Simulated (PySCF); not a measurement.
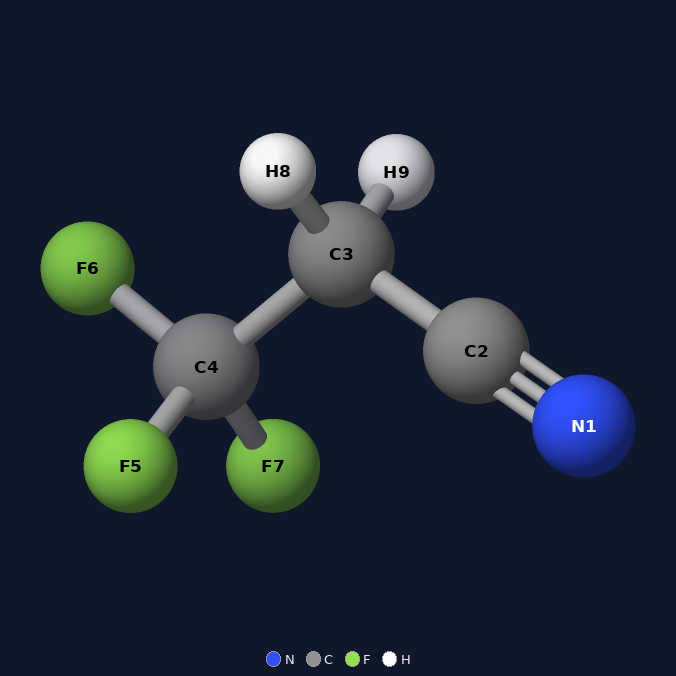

Atoms carry their numbers in the input. Computed geometry: PBE0-D3(BJ)/def2-SVP optimisation. No frequency run is at hand to confirm it as a minimum.

Q: How are the neighbours of atom 4 arranged?

A: C4 has 4 neighbours (C3 at 1.52, F5 at 1.33, F6 at 1.33, F7 at 1.33 Å); the arrangement is tetrahedral.

Q: How are the neighbours of atom 3 arranged?

A: C3 has 4 neighbours (C2 at 1.45, C4 at 1.52, H8 at 1.10, H9 at 1.10 Å); the arrangement is tetrahedral.

Q: How are the neighbours of atom 2 arranged?

A: C2 has 2 neighbours (N1 at 1.16, C3 at 1.45 Å); the arrangement is linear.

Q: What is the dihedral angle C2–C3–C4–F7?

A: 61° in size, that is gauche.

Cost: the PBE0-D3(BJ)/def2-SVP geometry optimisation behind this (9 atoms in its input) took 57 s of wall time on one thread (processor not recorded).
